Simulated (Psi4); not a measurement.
CH3P (charge +1): single-point calculation

System: CH3P (phosphethene), charge +1, multiplicity 2.
Method: B3LYP/def2-SVP, UKS, dispersion D3(BJ) (Psi4 1.11).

The geometry was optimised with B3LYP/def2-SVP.

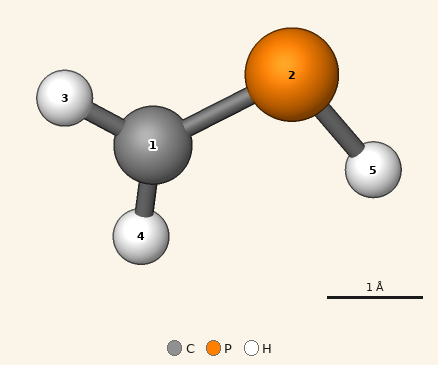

Figure 1. The structure as given in the input (ball-and-stick view, seen at a tilt; atoms are numbered from 1 in the order of the input).

**The input (calc.py)**
```python
import psi4

psi4.set_memory('1600 MB')
psi4.set_num_threads(1)
psi4.core.set_output_file('run.log', False)

molecule = psi4.geometry("""
1 2
C     -0.41500842    -0.93341699     0.15543564
P      1.41267232     1.46853830     1.08813643
H     -0.61560663    -2.58562155     1.38842903
H     -1.47362733    -1.01741154    -1.61987134
H      1.04649442     3.06874137    -1.07751239
units au
""")

psi4.set_options({
    'basis': 'def2-SVP',
    'reference': 'uks',
})

e, wfn = psi4.energy('b3lyp-d3bj2b', return_wfn=True)
print(f'b3lyp-d3bj2b energy: {e:.10f} Eh')
for k, v in sorted(psi4.core.scalar_variables().items()):
    print(f'{k:45s} {v:18.10f}')
```

Run on 1 thread of AMD EPYC (Zen 5), 16 GiB of memory available, shared host.

Launch command:
```bash
python calc.py
```

**Log**
```
=> Loading Basis Set <=

    Name: DEF2-SVP
    Role: ORBITAL
    Keyword: BASIS

   => B3LYP-D3(BJ): Empirical Dispersion <=

        s6 =       1.000000
        s8 =       1.988900
        a1 =       0.398100
        a2 =       4.421100

         ---------------------------------------------------------
                                   SCF
                              UKS Reference
                        1 Threads,   1525 MiB Core
         ---------------------------------------------------------

  ==> Geometry <==

    Molecular point group: c1
    Full point group: C1

    Geometry (in Bohr), charge = 1, multiplicity = 2:

       Center              X                  Y                   Z               Mass
    ------------   -----------------  -----------------  -----------------  -----------------
         C           -1.235161510781    -1.667084520292    -0.589167978280    12.000000000000
         P            0.592519229219     0.734870769708     0.343532811720    30.973761998420
         H           -1.435759720781    -3.319289080292     0.643825411720     1.007825032230
         H           -2.293780420781    -1.751079070292    -2.364474958280     1.007825032230
         H            0.226341329219     2.335073839708    -1.822116008280     1.007825032230

  Running in c1 symmetry.

  Rotational constants: A =      4.56936  B =      0.54517  C =      0.48706 [cm^-1]
  Rotational constants: A = 136986.06375  B =  16343.68255  C =  14601.59153 [MHz]
  Nuclear repulsion =   48.319382597955155

  Charge       = 1
  Multiplicity = 2
  Electrons    = 23
  Nalpha       = 12
  Nbeta        = 11

  ==> Algorithm <==

  SCF Algorithm Type is DF.
  DIIS enabled.
  MOM disabled.
  Fractional occupation disabled.
  Guess Type is SAD.
  Energy threshold   = 1.00e-06
  Density threshold  = 1.00e-06
  Integral threshold = 1.00e-12

  ==> Primary Basis <==

  Basis Set: DEF2-SVP
    Blend: DEF2-SVP
    Number of shells: 23
    Number of basis functions: 47
    Number of Cartesian functions: 49
    Spherical Harmonics?: true
    Max angular momentum: 2

  ==> DFT Potential <==

   => LibXC <=

    Version 7.1.2

   => Composite Functional: B3LYP-D3BJ2B <=

    B3LYP-d3bj2b Hyb-GGA Exchange-Correlation Functional

    Deriv               =              1
    GGA                 =           TRUE
    Meta                =          FALSE

    Exchange Hybrid     =           TRUE
    MP2 Hybrid          =          FALSE

   => Exchange Functionals <=

    0.0800   Slater exchange
    0.7200         Becke 88

   => Exact (HF) Exchange <=

    0.2000               HF

   => Correlation Functionals <=

    0.1900   Vosko, Wilk & Nusair (VWN5_RPA)
    0.8100   Lee, Yang & Parr

   => LibXC Density Thresholds  <==

    XC_HYB_GGA_XC_B3LYP:  1.00E-15

   => Molecular Quadrature <=

    Radial Scheme          =       TREUTLER
    Pruning Scheme         =           NONE
    Nuclear Scheme         =       TREUTLER

    Blocking Scheme        =         OCTREE
    BS radius alpha        =              1
    Pruning alpha          =              1
    Radial Points          =             75
    Spherical Points       =            302
    Total Points           =         108139
    Total Blocks           =            861
    Max Points             =            256
    Max Functions          =             47
    Weights Tolerance      =       1.00E-15

   => Loading Basis Set <=

    Name: (DEF2-SVP AUX)
    Role: JKFIT
    Keyword: DF_BASIS_SCF

  ==> Integral Setup <==

  DFHelper Memory: AOs need 0.005 GiB; user supplied 0.985 GiB.
  SCF_SUBTYPE=INCORE selected. In-core MEM_DF algorithm will be used.
  Using in-core AOs.

  ==> MemDFJK: Density-Fitted J/K Matrices <==

    J tasked:                   Yes
    K tasked:                   Yes
    wK tasked:                   No
    Memory [MiB]:              1008
    Algorithm:                 Core
    Schwarz Cutoff:           1E-12
    Mask sparsity (%):       0.0905
    Fitting Condition:        1E-10

   => Auxiliary Basis Set <=

  Basis Set: (DEF2-SVP AUX)
    Blend: DEF2-UNIVERSAL-JKFIT
    Number of shells: 81
    Number of basis functions: 257
    Number of Cartesian functions: 304
    Spherical Harmonics?: true
    Max angular momentum: 4

  Cached 100.0% of DFT collocation blocks in 0.133 [GiB].

  Minimum eigenvalue in the overlap matrix is 9.1713786345E-03.
  Reciprocal condition number of the overlap matrix is 2.0323566234E-03.
    Using symmetric orthogonalization.

  ==> Pre-Iterations <==

  SCF Guess: Superposition of Atomic Densities via on-the-fly atomic UHF (no occupation information).

   -------------------------
    Irrep   Nso     Nmo
   -------------------------
     A         47      47
   -------------------------
    Total      47      47
   -------------------------

  ==> Iterations <==

                           Total Energy        Delta E     RMS |[F,P]|

   @DF-UKS iter SAD:  -380.70661028802016   -3.80707e+02   0.00000e+00
   @DF-UKS iter   1:  -380.44587072462861    2.60740e-01   1.40847e-02 DIIS/ADIIS
   @DF-UKS iter   2:  -379.26752526525462    1.17835e+00   2.68288e-02 DIIS/ADIIS
   @DF-UKS iter   3:  -380.71299593271829   -1.44547e+00   2.49355e-03 DIIS/ADIIS
   @DF-UKS iter   4:  -380.72065353127954   -7.65760e-03   1.12117e-03 DIIS/ADIIS
   @DF-UKS iter   5:  -380.72289929980610   -2.24577e-03   2.94338e-04 DIIS/ADIIS
   @DF-UKS iter   6:  -380.72307318080220   -1.73881e-04   8.93727e-05 DIIS
   @DF-UKS iter   7:  -380.72311953448957   -4.63537e-05   3.98462e-05 DIIS
   @DF-UKS iter   8:  -380.72313738456035   -1.78501e-05   2.89598e-05 DIIS
   @DF-UKS iter   9:  -380.72315564342944   -1.82589e-05   1.29517e-05 DIIS
   @DF-UKS iter  10:  -380.72315856440463   -2.92098e-06   4.90690e-06 DIIS
   @DF-UKS iter  11:  -380.72315875664680   -1.92242e-07   1.23360e-06 DIIS
   @DF-UKS iter  12:  -380.72315877443879   -1.77920e-08   8.12195e-07 DIIS
  Energy and wave function converged.

  ==> Post-Iterations <==

   Electrons on quadrature grid:
      Nalpha   =   12.0000024295 ; deviation = 2.429e-06
      Nbeta    =   11.0000053641 ; deviation = 5.364e-06
      Ntotal   =   23.0000077936 ; deviation = 7.794e-06

   @Spin Contamination Metric:   2.254322131E-02
   @S^2 Expected:                7.500000000E-01
   @S^2 Observed:                7.725432213E-01
   @S   Expected:                5.000000000E-01
   @S   Observed:                5.000000000E-01

    Orbital Energies [Eh]
    ---------------------

    Alpha Occupied:

       1A    -77.391228     2A    -10.491887     3A     -6.889156
       4A     -5.058809     5A     -5.052424     6A     -5.051469
       7A     -1.010209     8A     -0.845821     9A     -0.723656
      10A     -0.659426    11A     -0.612076    12A     -0.548919

    Alpha Virtual:

      13A     -0.336895    14A     -0.239917    15A     -0.145555
      16A     -0.093515    17A     -0.084437    18A      0.013645
      19A      0.100349    20A      0.137501    21A      0.199239
      22A      0.217214    23A      0.252944    24A      0.260652
      25A      0.273473    26A      0.346441    27A      0.362370
      28A      0.398849    29A      0.421127    30A      0.436586
      31A      0.534596    32A      0.610194    33A      0.725386
      34A      0.944454    35A      1.228353    36A      1.237344
      37A      1.294743    38A      1.364520    39A      1.419976
      40A      1.703431    41A      1.707494    42A      1.804840
      43A      1.841350    44A      1.929077    45A      2.168095
      46A      2.529461    47A      2.610386

    Beta Occupied:

       1A    -77.386246     2A    -10.492630     3A     -6.883308
       4A     -5.048720     5A     -5.046958     6A     -5.046132
       7A     -0.998053     8A     -0.821478     9A     -0.704004
      10A     -0.647568    11A     -0.542796

    Beta Virtual:

      12A     -0.485801    13A     -0.329442    14A     -0.209000
      15A     -0.132028    16A     -0.086839    17A     -0.075090
      18A      0.029776    19A      0.121295    20A      0.162589
      21A      0.208883    22A      0.252043    23A      0.255636
      24A      0.268799    25A      0.281094    26A      0.366918
      27A      0.377401    28A      0.413253    29A      0.431935
      30A      0.439139    31A      0.554215    32A      0.638210
      33A      0.753104    34A      0.946496    35A      1.252931
      36A      1.265152    37A      1.308393    38A      1.376615
      39A      1.424044    40A      1.702260    41A      1.720646
      42A      1.803220    43A      1.867320    44A      1.926362
      45A      2.173923    46A      2.534464    47A      2.615828

    Final Occupation by Irrep:
              A
    DOCC [    11 ]
    SOCC [     1 ]
    NA   [    12 ]
    NB   [    11 ]

  @DF-UKS Final Energy:  -380.72315877443879

   => Energetics <=

    Nuclear Repulsion Energy =             48.3193825979551548
    One-Electron Energy =                -613.2031965630036439
    Two-Electron Energy =                 207.8785583299143980
    DFT Exchange-Correlation Energy =     -23.7130804306924787
    Empirical Dispersion Energy =          -0.0048227086122685
    VV10 Nonlocal Energy =                  0.0000000000000000
    Total Energy =                       -380.7231587744387866

  UHF NO Occupations:
  HONO-2 :   10  A 1.9988465
  HONO-1 :   11  A 1.9901901
  HONO-0 :   12  A 1.0000000
  LUNO+0 :   13  A 0.0098099
  LUNO+1 :   14  A 0.0011535
  LUNO+2 :   15  A 0.0002447
  LUNO+3 :   16  A 0.0000843

Computation Completed

Properties will be evaluated at   0.000000,   0.000000,   0.000000 [a0]

Properties computed using the SCF density matrix

 Multipole Moments:

 ------------------------------------------------------------------------------------
     Multipole            Electronic (a.u.)      Nuclear  (a.u.)        Total (a.u.)
 ------------------------------------------------------------------------------------

 L = 1.  Multiply by 2.5417464519 to convert [e a0] to [Debye]
 Dipole X            :          1.9201844           -2.0263794           -0.1061951
 Dipole Y            :          1.7655856           -1.7147399            0.0508457
 Dipole Z            :          1.6957792           -1.9247812           -0.2290020
 Magnitude           :                                                    0.2574968

 ------------------------------------------------------------------------------------

	total time  =          4 seconds =       0.07 minutes
```

**Standard output**
```
b3lyp-d3bj2b energy: -380.7231587744 Eh
B3LYP-D3(BJ) DISPERSION CORRECTION ENERGY          -0.0048227086
CURRENT ENERGY                                   -380.7231587744
CURRENT REFERENCE ENERGY                         -380.7231587744
DD SOLVATION ENERGY                                 0.0000000000
DFT FUNCTIONAL TOTAL ENERGY                      -380.7183360658
DFT TOTAL ENERGY                                 -380.7231587744
DFT VV10 ENERGY                                     0.0000000000
DFT XC ENERGY                                     -23.7130804307
DISPERSION CORRECTION ENERGY                       -0.0048227086
GRID ELECTRONS ALPHA                               12.0000024295
GRID ELECTRONS BETA                                11.0000053641
GRID ELECTRONS TOTAL                               23.0000077936
NUCLEAR REPULSION ENERGY                           48.3193825980
ONE-ELECTRON ENERGY                              -613.2031965630
PCM POLARIZATION ENERGY                             0.0000000000
PE ENERGY                                           0.0000000000
SCF ITERATION ENERGY                             -380.7231587744
SCF ITERATIONS                                     12.0000000000
SCF TOTAL ENERGY                                 -380.7231587744
TWO-ELECTRON ENERGY                               207.8785583299
XC GRID RADIAL POINTS                              75.0000000000
XC GRID SPHERICAL POINTS                          302.0000000000
XC GRID TOTAL POINTS                           108139.0000000000
```

**Results in brief**

- outcome: converged
- total energy: −380.723159 hartree
- dispersion energy: −0.004823 hartree
- basis functions: 47
- ⟨S²⟩: 0.773
- wall time: 4.2 s
- peak memory: 0.34 GiB
